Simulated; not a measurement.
# SiHMe2Cl (C₂H₇ClSi): trial inputs and their diagnosis

Aim: try 2 inputs for SiHMe2Cl (C₂H₇ClSi) as typed, read how each ends, and find what has to change.

Program: an electronic-structure code, Gaussian basis. Level of theory: the settings change from run to run. These are calculated values, not measurements.

**1. The relaxed structure**

The geometry comes from an earlier relaxation with r2SCAN-D4/def2-SVP; it is a stationary point, not always the lowest conformer.

11 atoms, charge 0, spin multiplicity 1.

Atoms are counted from 1 here; the program's logs count them from 0.

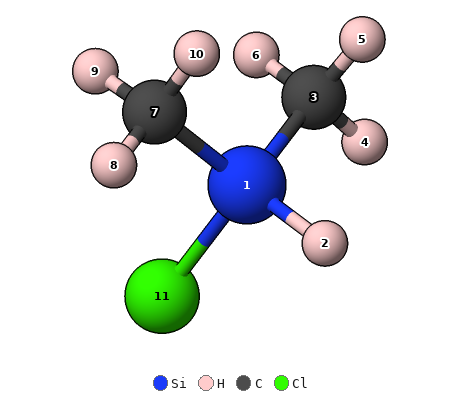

The structure; silicon blue, hydrogen pink, carbon dark grey, chlorine green; atoms are numbered from 1 in the order of the file.

**2. Attempt 1**

The input, in.yaml:

```yaml
crystal:
  periodic: [false, false, false]
  atoms:
    - {symbol: Si, position_ang: [-0.044034, -0.296366, 0.492029]}
    - {symbol: H, position_ang: [-0.330200, -0.555649, 1.887050]}
    - {symbol: C, position_ang: [1.648012, -0.475108, -0.166437]}
    - {symbol: H, position_ang: [2.115221, -1.361440, 0.217270]}
    - {symbol: H, position_ang: [2.042282, 0.435274, 0.358830]}
    - {symbol: H, position_ang: [1.379730, -0.480663, -1.324926]}
    - {symbol: C, position_ang: [-1.235017, 1.098972, -0.225218]}
    - {symbol: H, position_ang: [-2.183363, 0.986376, 0.206264]}
    - {symbol: H, position_ang: [-1.148611, 1.239461, -1.206346]}
    - {symbol: H, position_ang: [-0.730918, 2.091717, 0.211396]}
    - {symbol: Cl, position_ang: [-1.416618, -2.239832, -0.341238]}
basis:
  gaussian: {orbitals: def2-TZVPPP, fitting: {mean_field: def2-universal-jkfit}}
hamiltonian: {xc: {name: wPBEh}}
scf: {omitted_lower_state_checks: [starts]}
output: {forces: true}
```

Command:

```
dft run in.yaml --threads 4 --pin off --events-out ev --progress --plain --max-ram 3916MiB
```

Output:

```text
Error: <dir> can't be read: No such file or directory (os error 2)
```

It took 0.05 s on 4 threads of Arm Neoverse V2, shared host.

**Diagnosis.** Nothing was computed: the input was turned down at the start. The line that matters: «<dir> can't be read: No such file or directory (os error 2)» No basis of that name is known. The cure: name a listed orbital basis. Its coordinates are also moved off the relaxed structure.

**3. Attempt 2**

The input, in.yaml:

```yaml
crystal:
  periodic: [false, false, false]
  atoms:
    - {symbol: Si, position_ang: [-0.264204, -0.449531, 0.449352]}
    - {symbol: H, position_ang: [-0.298186, -0.513051, 1.939969]}
    - {symbol: C, position_ang: [1.495263, -0.513069, -0.173369]}
    - {symbol: H, position_ang: [1.998618, -1.436448, 0.152713]}
    - {symbol: H, position_ang: [2.071350, 0.345767, 0.209963]}
    - {symbol: H, position_ang: [1.520100, -0.480632, -1.274370]}
    - {symbol: C, position_ang: [-1.173164, 1.060729, -0.167357]}
    - {symbol: H, position_ang: [-2.217899, 1.065567, 0.180133]}
    - {symbol: H, position_ang: [-1.178891, 1.088311, -1.268712]}
    - {symbol: H, position_ang: [-0.685580, 1.980122, 0.197909]}
    - {symbol: Cl, position_ang: [-1.267398, -2.147753, -0.246221]}
basis:
  gaussian: {orbitals: def2-TZVPPP}
total_charge: -1
magnetization: {spin_polarized: true, initial_magnetization: 1}
hamiltonian: {xc: {name: PBE}}
scf: {lower_state_search: light}
```

Same command.

Output:

```text
Error: <dir> can't be read: No such file or directory (os error 2)
```

It took 0.05 s on 4 threads of Arm Neoverse V2, shared host.

What is wrong: The run ended at the input check. Its message: «<dir> can't be read: No such file or directory (os error 2)» No basis of that name is known. Fix: choose a basis that the program's library holds for every element. The input also asks for charge -1 and multiplicity 2, not those of the species named; set them back first.

**4. Summary**

| attempt | level | ended | cause | time |
| --- | --- | --- | --- | --- |
| 1 | wPBEh/def2-TZVPPP | refused | no basis of that name is known | 0.05 s |
| 2 | PBE/def2-TZVPPP | refused | no basis of that name is known | 0.05 s |

2 refused. A refusal costs next to no computing time.
